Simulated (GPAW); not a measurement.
Consider GaN (wurtzite (GaN)1-x(InN)x, x = 0, P6_3mc).

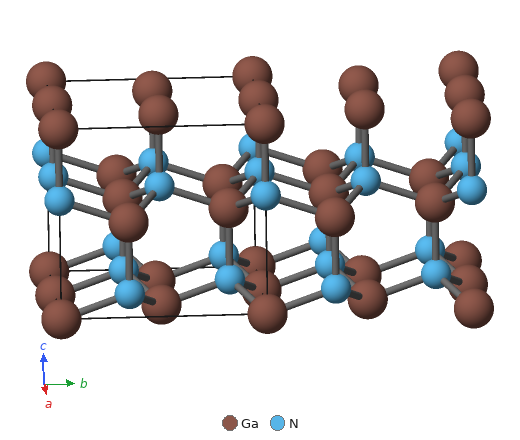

The structure (gallium brown, nitrogen blue). 1×2×1 cells are drawn. Some periodic images of atoms are drawn too.

```xyz
16
Lattice="6.3780 0.0000 0.0000 0.0000 5.5235 0.0000 0.0000 0.0000 5.1850" Properties=species:S:1:pos:R:3 pbc="T T T"
Ga    0.0000    0.0000    0.0009
N     0.0000    1.8411    0.6412
Ga    0.0000    1.8411    2.5934
N     0.0000    0.0000    3.2343
Ga    1.5945    2.7618    0.0009
N     1.5946    4.6029    0.6412
Ga    1.5945    4.6029    2.5934
N     1.5946    2.7618    3.2343
Ga    3.1890    0.0000    0.0009
N     3.1890    1.8411    0.6412
Ga    3.1890    1.8412    2.5934
N     3.1890    0.0000    3.2343
Ga    4.7835    2.7618    0.0009
N     4.7834    4.6029    0.6412
Ga    4.7835    4.6029    2.5934
N     4.7834    2.7618    3.2343
```

Absorber: atom 2, with 4 Ga at 1.95 Å (tetrahedral). Method: GPAW, LDA, excited-electron core hole (neutral cell), 16-atom cell with 5.2 Å between holes, 4×4×4 k points, dipole transitions, Gaussian full width 0.9 eV up to 4 eV, rising linearly to 3.5 eV at 25 eV.

Predict the near-edge structure at the N K edge.

Main maxima up to 24 eV above the zero (height): 5.2 eV (3.30), 10.7 eV (0.86) and 22.2 eV (1.01). A K edge sees empty p states on the absorber. The total-energy difference is 402.97 eV. One term is added: -7.76 eV, since the hole is spin-paired here and a spin-polarised one costs that much less in the free atom (computed apart). The photon energy is then 395.21 eV. The functional leaves an error in such absolute values: in the free atom LDA prices this hole 3.5 eV below PBE (computed apart), and PBE is itself good to a few eV.

The N K spectrum (energy from the bottom of the conduction band, which holds the excited electron; intensity scaled to a mean of 1 over the first 20 eV; polarised curves are means over the symmetry-equivalent atoms):

```tsv
E (eV)	isotropic	ε ⊥ c	ε ∥ c
-2.0	0.00	0.00	0.00
-0.5	0.00	0.00	0.00
1.0	0.08	0.09	0.05
2.5	1.07	1.07	1.06
4.0	2.50	2.37	2.75
5.5	3.14	3.45	2.52
7.0	1.39	1.19	1.78
8.5	1.00	0.89	1.22
10.0	0.81	0.99	0.45
11.5	0.79	0.93	0.50
13.0	0.47	0.39	0.63
14.5	0.32	0.25	0.47
16.0	0.44	0.40	0.52
17.5	0.54	0.49	0.64
19.0	0.71	0.69	0.75
20.5	0.86	0.92	0.73
22.0	1.01	1.06	0.89
23.5	0.89	0.86	0.94
```

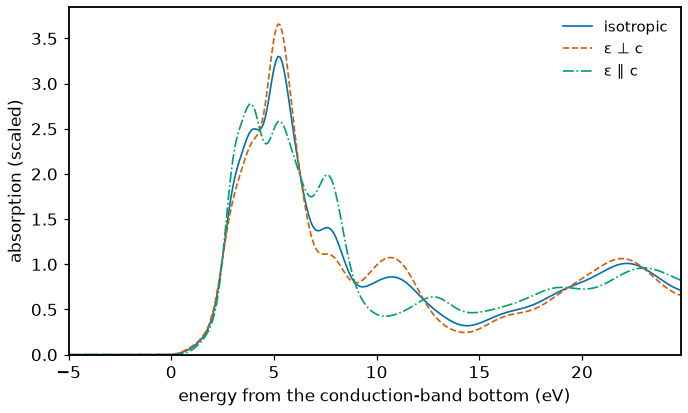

The N K edge.

The holes are only 5.2 Å apart, so the shape is probably not converged with cell size; no larger cell was run here. The mesh is coarse (0.30 Å⁻¹ between points), so small maxima may be mesh ripples.

Run times and hardware (GPAW, LDA, GaN, 16 atoms, cutoff 500 eV), all on 4 MPI ranks of Arm Neoverse V1, shared host:

| run | k-mesh | spectrum's k-mesh | empty bands | core hole | wall time |
| --- | --- | --- | --- | --- | --- |
| SCF | 4×5×5 | – | – | – | 61 s |
| core-level spectrum | 3×3×3 | 4×4×4 | 95 | XCH | 1.9 min |

[Banner, clock and machine lines of the logs are left out without a mark of their own.]

[Logs are printed without paths, hosts, clocks, repeated set-up lines and the standing remarks that a program may print on its own settings, such as how far it seeks lower states.]

[Hosts, paths, dates, database ids (printed as entryN), source tags and the programs' standing remarks are cut or masked in the printed files.]

[Lists of maxima count a maximum above −3 eV only where it reaches 4 % of the highest in the window and stands out from its surroundings by 2 % of it (1.5 % where it reaches 55 %); shoulders and weaker maxima are passed over, and of the rest the first, up to two pre-edge ones and the few strongest are named.]
